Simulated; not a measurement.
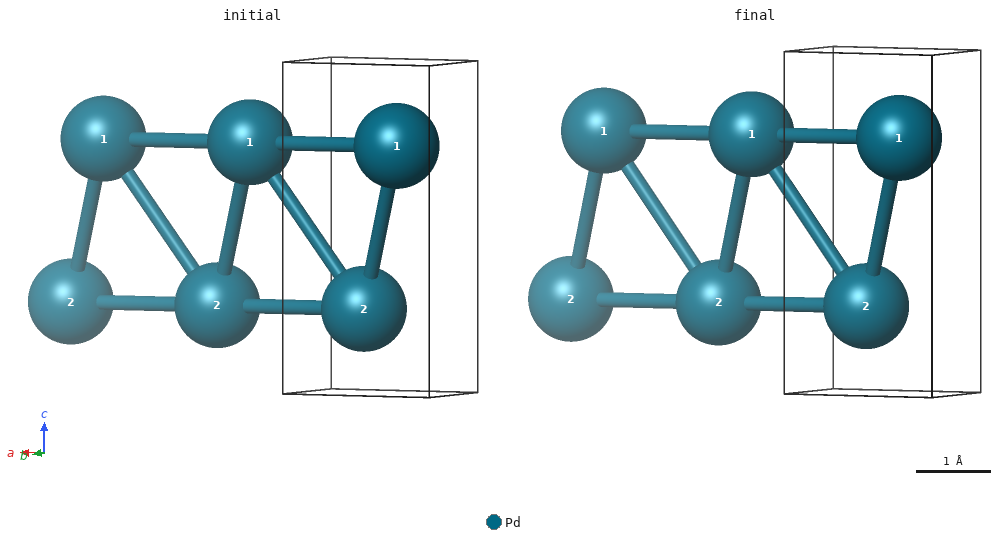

The structure of a crystal of Pd (built on the hcp type) (coarse preliminary run) before (left) and after (right) a relaxation, at one scale.

Style: ball-and-stick. Shown: the cell of the calculation, repeated 3 × 1 × 1 with one cell outlined, from a free direction.

Method: DFT PBE, scalar-relativistic, plane waves, PAW.

Input
```yaml
crystal:
  lattice:
    - [2.7504564485, 0.0, 0.0]
    - [-1.3752282243, 2.3819651564, 0.0]
    - [0.0, 0.0, 4.4924121993]
  atoms:
    - { symbol: Pd, position: [0.3333333333, 0.6666666667, 0.75] }
    - { symbol: Pd, position: [0.6666666667, 0.3333333333, 0.25] }
basis:
  ecutwfc: 420
  ecutrho_ratio: 4
kpoints:
  mp_grid: { grid: [8, 8, 4] }
hamiltonian:
  xc: pbe
scf:
  occupations: { method: gaussian, width: 0.05 }
output:
  forces: true
  stress: true
  eigenvalues: true
relax:
  f_tol: 0.03
  max_steps: 60
  cell: { stress_tol: 0.3 }
```

Q: Summarise the run.

A: The atoms keep their places relative to the cell (all moves are under 0.005 Å). Cell: a = b 2.750 → 2.769 Å (+0.7 %), c 4.492 → 4.637 Å (+3.2 %). Volume +4.6 %. Some distances before and after: Pd1–Pd2 2.751 → 2.816 Å, Pd1–Pd1 2.750 → 2.769 Å. The space group stays P6_3/mmc (No. 194). After 4 accepted moves (5 points after the start) the energy has fallen by 20.0 meV per atom. All forces vanish by symmetry, so only the cell relaxes. The pressure goes from 8.50 to 0.05 GPa. At 1 point the geometry stayed and the basis and grid were re-selected for the new cell (energy shift of 0.2 meV per atom at most each time). The run took roughly 7 core-seconds on a shared host.
